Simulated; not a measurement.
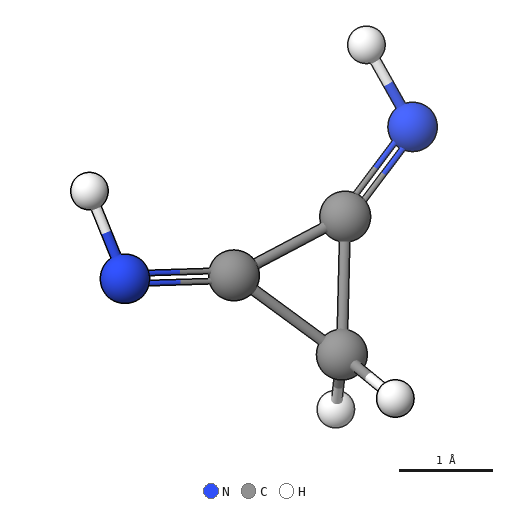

The structure as it stands in the input.

The calculation was set up as follows.

```yaml
crystal:
  periodic: [false, false, false]
  atoms:
    - {symbol: N, position_ang: [-0.156651, 0.357380, -1.927724]}
    - {symbol: C, position_ang: [0.018434, 0.024446, -0.730608]}
    - {symbol: C, position_ang: [0.664176, -0.995168, 0.145287]}
    - {symbol: C, position_ang: [-0.118754, 0.146452, 0.699828]}
    - {symbol: N, position_ang: [-0.511122, 0.672756, 1.769238]}
    - {symbol: H, position_ang: [-0.721750, 1.207116, -1.985201]}
    - {symbol: H, position_ang: [0.227482, -1.992414, 0.188738]}
    - {symbol: H, position_ang: [1.748767, -0.978284, 0.247592]}
    - {symbol: H, position_ang: [-1.062081, 1.511616, 1.575650]}
basis:
  gaussian: {orbitals: def2-SVP}
hamiltonian: {xc: {name: BLYP}, dispersion: d4}
md: {timestep: 1 fs, n_steps: 30, ensemble: nvt_nose_hoover, temperature: 300, initial_velocities: maxwell_boltzmann, seed: 438}
```

Command:

```sh
dft run in.yaml --threads 2 --pin off --events-out ev --progress --plain --max-ram 4352MiB
```

What the program printed (its end):

```
mean field -6146.16571932 eV, -225.8674241644 hartree, gradient 1.5e-5 eV, S^2 0.000000; 1 other end points of the search recorded, 0 dependent functions left out
the calculation of the forces begins
reference -6146.16602836 eV, -225.8674355214 hartree; 18, 18 occupied and 72, 72 virtual orbitals, 1050 factors
md step    30: t =    30.00 fs  T =   207.3 K  F+E_penalty+E_count = -6146.51996730 eV  E_kin = 0.187540 eV  conserved = -6146.33753843 eV  (52 SCF iters, 3 dispersion substeps)
Total energy: -6146.52027634 eV, -225.8804538946 hartree
Atom 0 at    -0.149297     0.336742    -1.995060 Å, force     0.371349    -0.638311     0.768122 eV/Å
Atom 1 at     0.021770     0.048926    -0.753057 Å, force     0.140029     0.575689    -0.514197 eV/Å
Atom 2 at     0.636213    -0.960713     0.154363 Å, force     2.313827    -1.611685     0.217101 eV/Å
Atom 3 at    -0.121512     0.129982     0.717295 Å, force    -1.487054     1.507857     0.543347 eV/Å
Atom 4 at    -0.502240     0.656118     1.823548 Å, force     0.792285    -1.061995    -0.138596 eV/Å
Atom 5 at    -0.741404     1.168365    -2.068086 Å, force    -0.378988     0.538152    -0.089146 eV/Å
Atom 6 at     0.252339    -1.993725     0.142446 Å, force    -0.147852    -0.237586     0.032846 eV/Å
Atom 7 at     1.752472    -0.948309     0.441549 Å, force    -0.968188    -0.015510    -0.626270 eV/Å
Atom 8 at    -0.970293     1.533685     1.643075 Å, force    -0.635408     0.943389    -0.193207 eV/Å
Dipole moment:    -0.100497     0.177650    -0.010887 e Å
```

The calculation finished and met its thresholds.

Timing: the calculation behind this (9 atoms in its input) needed 34 s of wall time on 2 threads of Arm Neoverse V2. The host was shared, so the time is rough. The program was a development build.
